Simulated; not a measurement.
# CdS: Wannier-function calculation

CdS (F-43m, 2 atoms in the cell), computed with DFT, PBE, plane waves, PAW, no spin polarisation.

The structure was built on a prototype by a generator. The geometry comes from this level: r2SCAN.

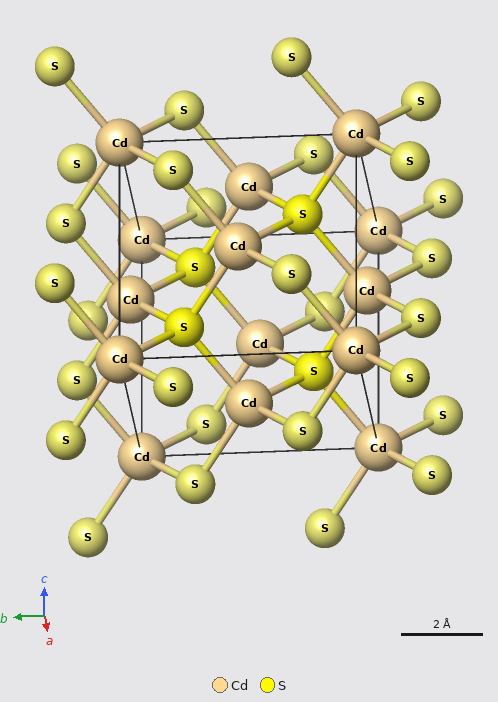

*The input geometry (ball-and-stick view of the cell 4 times as large as that of the calculation, set on its symmetry axes, seen at an oblique angle; neighbours outside the cell are drawn fainter). An atom can appear more than once, as a periodic image.*

Near neighbours in the periodic cell (some may lie outside the picture): Cd has 4 S at 2.55 Å; S has 4 Cd at 2.55 Å.

## Input file
```yaml
crystal:
  lattice:
    - [0.0, 2.93921484, 2.93921484]
    - [2.93921484, 0.0, 2.93921484]
    - [2.93921484, 2.93921484, 0.0]
  atoms:
    - { symbol: Cd, position: [0.0, 0.0, 0.0] }
    - { symbol: S, position: [0.25, 0.25, 0.25] }
kpoints:
  mp_grid: { grid: [6, 6, 6] }
  band_path:
    path:
      - [[0.0, 0.0, 0.0], [-0.5, -0.5, -5.980860355739e-34], [-0.375, -0.375, 0.25]]
      - [[-0.375, -2.510849481169e-17, 0.375], [0.0, 0.0, 0.0], [-1.673899654113e-17, -1.673899654113e-17, 0.5], [-0.5, -0.25, 0.25], [-0.5, -0.5, -5.980860355739e-34]]
    npoints: 10
hamiltonian:
  xc: pbe
scf:
  occupations: { method: fixed }
  n_extra_bands: 8
output:
  forces: false
  stress: false
  eigenvalues: true
  wannier:
    kmesh: [4, 4, 4]
    projections:
      - { species: S, l: s, shell: 3 }
      - { species: S, l: p, shell: 3 }
      - { species: Cd, l: s, shell: 5 }
      - { species: Cd, l: p, shell: 5 }
    minimise: true
    write_hr: true
    conv_tol: 1.0e-08
    max_iter: 1000
    disentanglement: { window: [-19.41, 23.68], frozen_window: [-0.41, 9.18] }
  write_density: true
  write_potential: true
  elf: true
  volumetric_format: npy
```

## File wannier.win
```
! dft wannier90 interface
! projections by site (counted from 0) and shell: 1 3S, 1 3P, 0 5S, 0 5P
! states of the run's bands (counted from 1): 1-24
num_bands = 24
num_wann  = 8
num_iter  = 2000
conv_tol = 1e-8
conv_window = 5
dis_win_min = -19.41
dis_win_max = 23.68
dis_froz_min = -0.41
dis_froz_max = 9.18
dis_num_iter = 10000
guiding_centres = true
write_hr = true

begin unit_cell_cart
Ang
                      0.0               2.93921484               2.93921484
               2.93921484                      0.0               2.93921484
               2.93921484               2.93921484                      0.0
end unit_cell_cart

begin atoms_frac
Cd                       0.0                      0.0                      0.0
S                       0.25                     0.25                     0.25
end atoms_frac

mp_grid = 4 4 4
```

Hardware: 4 threads of Arm Neoverse V1, 24 GiB of memory available, shared host.

Launched with:
```bash
dft run input.yaml --threads 4 --pin off --max-ram 3686MiB --backend cpu --events-out ev --progress --plain --runs-dir out
```

## Output
```
Cd: the file doesn't list 5p, so it is added from the neutral free atom; the dataset's partial waves leave at most 1.3e-2 of an orbital's norm unspanned inside its sphere
scf.n_extra_bands = 8 over 13 filled bands (N_el = 26.0): the run solves 21 bands
Engine: dft, aarch64-unknown-linux-gnu
Pseudopotentials: kind: paw
Pseudopotential: Cd, paw, valence charge 20, recommended cutoff 420 eV (normal), Cd.paw
Pseudopotential: S, paw, valence charge 6, recommended cutoff 420 eV (normal), S.paw
Functional definition: PBE
  parameter kappa = 0.804
  parameter beta = 0.06672455060314922
  exchange = pbe_x(kappa = kappa, mu = beta*pi^2/3)
  correlation = pbe_c(beta = beta)
Crystal: 2 atoms, lattice volume = 50.784 Å³
Basis set: ecut = 420 eV, 965 PW (Γ)
Bands: 21, of which v1, the nominal top of the filled ones, is band 13 counted from 1 (12 counted from 0)
Symmetry: 24 space group operations
Space group: F-43m (ITA 216), of the structure as read, at distance tolerance 3.7e-5 Å
k-points: 16 of 216 (time reversal used)
Non-local potential: Cd, projectors of the file, l = 0: 3, l = 1: 2, l = 2: 2, l = 3: 1
Non-local potential: S, projectors of the file, l = 0: 2, l = 1: 2, l = 2: 2
PAW form: soft (Blöchl's): semilocal exchange-correlation on the pseudo side does not see the compensation charge
PAW one-centre angular grid: Cd, 590 points (default); XC on 64 Gauss nodes
PAW one-centre angular grid: S, 110 points (default); XC on 64 Gauss nodes
Initial density: superposition of atomic densities (neutral atoms: chi_scale 0, normalization atom), corrected by the library's trained network
Initial wavefunctions: pseudopotential atomic-orbital guess
Functional: x = pbe(κ = 0.804, μ = 0.2195149727645171), c = pbe(β = 0.06672455060314922)
SCF iter   1: F=—  HF=-9157.820304 eV  |F-HF|=—  |Δ(HF+E_count)|=         —  Δρ=5.58e-4  dr2=1.99e-4  ethr=1.77e-3  ⟨swp⟩=4.9  Hψ=1360  notcnv=0  defer=93
preconditioner: auto → none  [insulator: Δε(μ)=1.089 eV  Ē_g=15.311 eV  n_scr=14 (ndim 8)  ℏωp=22.1 eV  f_vac=0.136  ε∞_Penn≈3.1]
SCF iter   2: F=—  HF=-9157.820964 eV  |F-HF|=—  |Δ(HF+E_count)|=   6.59e-4  Δρ=3.23e-4  dr2=3.10e-5  ethr=7.66e-7  ⟨swp⟩=2.7  Hψ=721  notcnv=0  defer=93
SCF iter   3: F=—  HF=-9157.820999 eV  |F-HF|=—  |Δ(HF+E_count)|=   3.53e-5  Δρ=1.13e-4  dr2=2.72e-6  ethr=1.19e-7  ⟨swp⟩=2.1  Hψ=425  notcnv=0  defer=85
SCF iter   4: F=—  HF=-9157.821019 eV  |F-HF|=—  |Δ(HF+E_count)|=   2.01e-5  Δρ=2.94e-5  dr2=2.07e-7  ethr=1.05e-8  ⟨swp⟩=2.0  Hψ=431  notcnv=0  defer=92
iter 5 did not close the SCF: its close was put off for the readings that it lacked (scf_convergence_deferred on its scf_iter line)
SCF iter   5: F=-9157.821021 eV  HF=-9157.821021 eV  |F-HF|=5.05e-8  |Δ(HF+E_count)|=   1.53e-6  Δρ=7.71e-6  dr2=4.10e-8  ethr=7.98e-10  ⟨swp⟩=2.0  Hψ=431  notcnv=0  defer=93
SCF iter   6: F=-9157.821021 eV  HF=-9157.821021 eV  |F-HF|=3.09e-9  |Δ(HF+E_count)|=   6.91e-8  Δρ=2.97e-6  dr2=3.21e-9  ethr=1.58e-10  ⟨swp⟩=6.1  Hψ=1615  notcnv=0
SCF 1 converged in 6 iterations: F = -9157.821021 eV  dr2 = 3.21e-9
  greatest PAW one-centre occupation: 1.000 electrons in one spin orbital (limit 2), on the Cd atom at site 0 (counted from 0), in its partial waves of l = 0
NSCF: frozen V_eff on 62 k-points
NSCF: frozen V_eff on 10 k-points
the Wannier pass solved 10 of the 64 points of its mesh, and has the states at the others by symmetry: states obtained by the crystal's operations at points that were solved too leave a residual of 3.25e-13 eV (read by the count's bands and the next), within 6.67e-6 eV
NSCF: frozen V_eff on 10 k-points
the Wannier pass solved 10 of the 64 points of its mesh, and has the states at the others by symmetry: states obtained by the crystal's operations at points that were solved too leave a residual of 6.13e-13 eV (read by the count's bands and the next), within 6.67e-6 eV
SCF converged after 6 iterations
Free energy (F): -9157.821021 eV
Harris-Foulkes:  -9157.821021 eV  (|F-HF|=3.09e-9)
Internal energy: -9157.821021 eV  (E = F + TS)
E sigma→0 (E₀):  -9157.821021 eV
Fermi energy:    6.587463 eV
--- Per-component energies (eV) ---
  E_band       = -513.523535
  E_kinetic    = 611.447651
  E_local      = -4046.753208  (includes V_loc(G=0)·N_el)
  E_nonlocal   = 62.170115
  E_hartree    = 1856.925301
  E_xc         = -273.698878
  E_vxc        = -308.843868  (∫ρ·V_xc dr)
  E_paw        = -4683.835355  (= ΣΔE_a)
  E_vpaw       = -545.393500  (= ΣTr[D̂ρ^β])
  E_aug_tail   = 0.000016  (compensation charges beyond the density's cutoff)
  E_ewald      = -2684.076663
  E_smearing   = -0.000000  (= −TS)
  E_closure    = -0.000000  (closes the sum)
  Σ components = -9157.821021   (vs F -9157.821021, Δ=0.00e0)
--- Band table (eV; the first three rows and the last of 16) ---
  k-point 0: bands = ["-94.6701", "-55.7422", "-55.7422", "-55.7422", "-5.6377", "-1.0550", "-1.0550", "-1.0550", "-0.6058", "-0.6058", "6.5875", "6.5875", "6.5875", "7.6816", "13.1162", "13.1162", "13.1162", "17.9035", "17.9308", "17.9308", "19.8022"]
  k-point 1: bands = ["-94.6701", "-55.7424", "-55.7423", "-55.7423", "-5.5364", "-1.0195", "-1.0195", "-0.9573", "-0.6064", "-0.6064", "5.1069", "6.3919", "6.3919", "8.8408", "12.7649", "13.4224", "13.4224", "17.1802", "17.1802", "18.3292", "19.8867"]
  k-point 2: bands = ["-94.6701", "-55.7427", "-55.7423", "-55.7423", "-5.3330", "-0.9616", "-0.9616", "-0.6033", "-0.5902", "-0.5902", "3.2746", "6.0354", "6.0354", "9.5205", "13.2505", "13.6485", "13.6485", "17.5125", "17.5580", "17.5580", "22.0191"]
  k-point 15: bands = ["-94.6701", "-55.7427", "-55.7425", "-55.7425", "-5.1076", "-0.8368", "-0.7997", "-0.6779", "-0.5663", "-0.0525", "2.7844", "4.5124", "4.5592", "11.3259", "11.6144", "14.6990", "14.9266", "17.4426", "19.4802", "19.6499", "19.7397"]
Wannier search: line search 1 of at most 1000: gauge-dependent spread (as the search counts it) 2.9938623 Å², largest recent change 1.1e1 Å² and fall left 3.6e-1 Å² against conv_tol 1.0e-8 Å², 0 stops escaped
```

## File rho_z.tsv
```
# z_ang	rho[e/angstrom^3]
# format = dft-planar-average/11
# lattice	0.000000000	2.939214840	2.939214840
# lattice	2.939214840	0.000000000	2.939214840
# lattice	2.939214840	2.939214840	0.000000000
# sites	2
# site	48	0.000000000	0.000000000	0.000000000
# site	16	1.469607420	1.469607420	1.469607420
0.000000	1.498562e0
0.138556	1.462985e0
0.277112	1.310406e0
0.415668	1.089194e0
0.554224	8.558140e-1
0.692780	6.537947e-1
0.831335	5.039152e-1
0.969891	4.059458e-1
1.108447	3.471722e-1
1.247003	3.117230e-1
1.385559	2.862624e-1
1.524115	2.616261e-1
1.662671	2.330752e-1
1.801227	2.003895e-1
1.939783	1.666315e-1
2.078339	1.356588e-1
2.216895	1.101869e-1
2.355451	9.128424e-2
2.494006	7.894323e-2
2.632562	7.312106e-2
2.771118	7.461758e-2
2.909674	8.578998e-2
3.048230	1.122916e-1
3.186786	1.658399e-1
3.325342	2.641590e-1
3.463898	4.239692e-1
3.602454	6.488098e-1
3.741010	9.187429e-1
3.879566	1.188790e0
4.018122	1.399571e0
```

## File v_z.tsv
```
# z_ang	v_es[eV]	v_tot[eV]
# format = dft-planar-average/11
# xc	pbe
# density_cutoff_ev	1680
# datasets	Cd=:simpson_from_first_knot:soft	S=:simpson_from_first_knot:soft
# lattice	0.000000000	2.939214840	2.939214840
# lattice	2.939214840	0.000000000	2.939214840
# lattice	2.939214840	2.939214840	0.000000000
# sites	2
# site	48	0.000000000	0.000000000	0.000000000
# site	16	1.469607420	1.469607420	1.469607420
0.000000	2.501469e0	-9.046238e0
0.138556	1.792670e0	-1.004043e1
0.277112	1.054107e0	-1.089619e1
0.415668	4.529820e-1	-1.148559e1
0.554224	1.782881e-1	-1.167490e1
0.692780	3.099028e-1	-1.140869e1
0.831335	7.994569e-1	-1.069743e1
0.969891	1.540061e0	-9.615801e0
1.108447	2.412484e0	-8.303574e0
1.247003	3.307132e0	-6.890164e0
1.385559	4.191995e0	-5.441563e0
1.524115	5.178623e0	-3.891407e0
1.662671	6.368343e0	-2.165751e0
1.801227	7.678626e0	-3.513140e-1
1.939783	8.890280e0	1.372041e0
2.078339	9.796685e0	2.785603e0
2.216895	1.033667e1	3.772332e0
2.355451	1.058610e1	4.409216e0
2.494006	1.062210e1	4.708645e0
2.632562	1.047321e1	4.652602e0
2.771118	1.014923e1	4.348602e0
2.909674	9.604752e0	3.691623e0
3.048230	8.822643e0	2.507949e0
3.186786	7.894837e0	9.634274e-1
3.325342	6.942661e0	-7.003278e-1
3.463898	6.044859e0	-2.363499e0
3.602454	5.224032e0	-3.940828e0
3.741010	4.473713e0	-5.412035e0
3.879566	3.781851e0	-6.768559e0
4.018122	3.141271e0	-7.969525e0
```

## File wannier.spreads.toml
```
omega_i_ang2 = 9.14248091349107
omega_d_ang2 = 0.015689827953592056
omega_od_ang2 = 1.3559076088053459
omega_total_ang2 = 10.514078350250008
least_projectability = 0.00017251606530153268
b_vectors_match_mmn = true
n_iter = 41
converged = true
rejected_fitted_steps = 0
dis_converged = true
dis_n_iter = 183
dis_n_moved = 0
dis_level_miss = 0.012895520935496929

[[wannier]]
r = [-0.06130970227700959, -0.06130924819363185, -0.0613092503425109]
spread = 1.2277533878221831

[[wannier]]
r = [-0.06130983846664263, 0.0613094096762346, 0.06130941727987842]
spread = 1.227759687758218

[[wannier]]
r = [0.0613094359385106, 0.06131025574384921, -0.06131036245842926]
spread = 1.2277839456327688

[[wannier]]
r = [0.06131041036216033, -0.06131046474492874, 0.06131034491822442]
spread = 1.227802518509251

[[wannier]]
r = [1.1722414994746568, 1.7669743425236357, 1.7669721452507048]
spread = 1.4007434253176596

[[wannier]]
r = [1.766972425060063, 1.172241502351476, 1.7669736912547025]
spread = 1.4007436842154144

[[wannier]]
r = [1.1722423178026091, 1.1722422486727515, 1.1722418443645832]
spread = 1.400745807872684

[[wannier]]
r = [1.766973472255237, 1.7669715439015043, 1.172241885833363]
spread = 1.4007458931218402

[[curvature_check]]
after_line_search = 11
omega_tilde_before_ang2 = 2.313498372355851
krylov_steps = 80
lowest_ritz_value_ang2 = -2.2502565015752607
residual_ang2 = 2.6948447998081763e-18
settled = true
first_negative_step = 2
curvature_along_ang2 = -0.3519076043947759
angle_rad = 1.5707963267948966
omega_tilde_after_ang2 = 1.654272261886436
outcome = "escaped"

[[curvature_check]]
after_line_search = 41
omega_tilde_before_ang2 = 1.3715974367589379
krylov_steps = 48
lowest_ritz_value_ang2 = 0.14503439505696478
residual_ang2 = 3.5277803759020807e-10
settled = true
outcome = "no-negative-curvature"
```

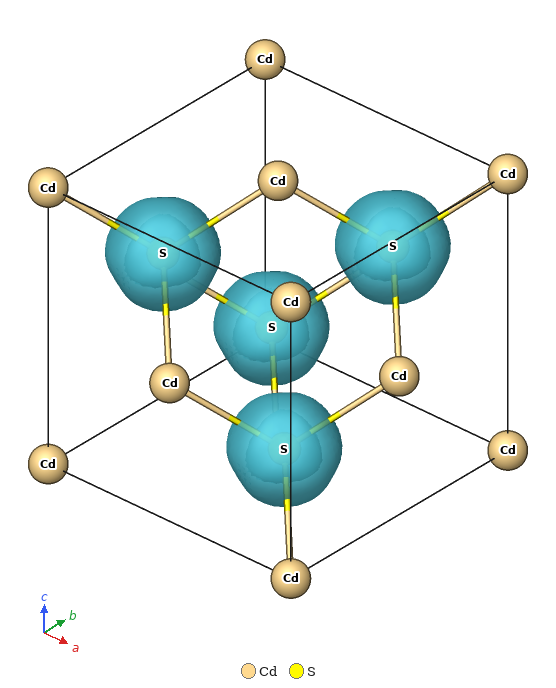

*Isosurface of the electron localisation function at 0.8 (cyan), seen at an oblique angle. Core shells and regions of very low density are left out. Sticks mark near contacts. The outline is the cell set on symmetry axes.*

Profiles from the grid: Cd–S (2.55 Å): the ELF is about 0.30 at the midpoint. The fields are those of the smooth PAW valence density.

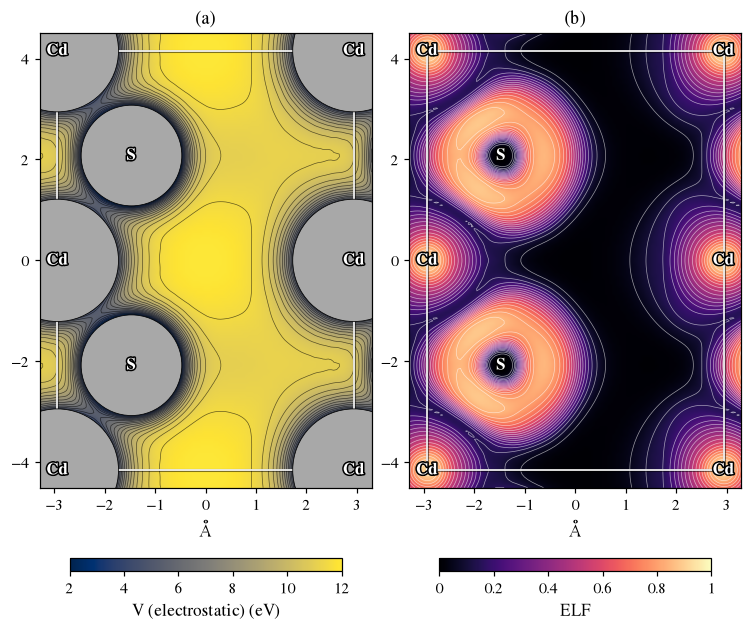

*(a) electrostatic potential energy of an electron; (b) ELF on the (110) plane of the conventional cell. Grey discs, where drawn, cover atomic cores.*

The section cuts through Cd and S sites. Cd–S (2.55 Å): the ELF is about 0.30 at the midpoint. The strong features right at Cd lie inside the PAW spheres (semicore, d or f shells) and say nothing about bonding. Outside the cores the potential energy rises away from the atoms and is highest about 2.5 Å from the nearest atoms; outside the discs it spans about 10 eV, and its zero is arbitrary.

## Summary

```json
{"quantity": "outcome", "value": "converged"}
{"quantity": "space group (tolerance 0.01 Å)", "value": "F-43m (216)"}
{"quantity": "electrons treated", "value": "26"}
{"quantity": "free energy", "value": "−9157.8210 eV"}
{"quantity": "total spread of the Wannier functions", "value": "10.514 Å²"}
{"quantity": "Fermi energy", "value": "6.587 eV"}
{"quantity": "gap on the k-point mesh", "value": "1.09 eV"}
{"quantity": "wall time", "value": "2.5 s (CPU time 8.2 s)"}
{"quantity": "peak memory", "value": "0.31 GiB"}
```

## Notes

Settings chosen away from the usual ones: mesh.
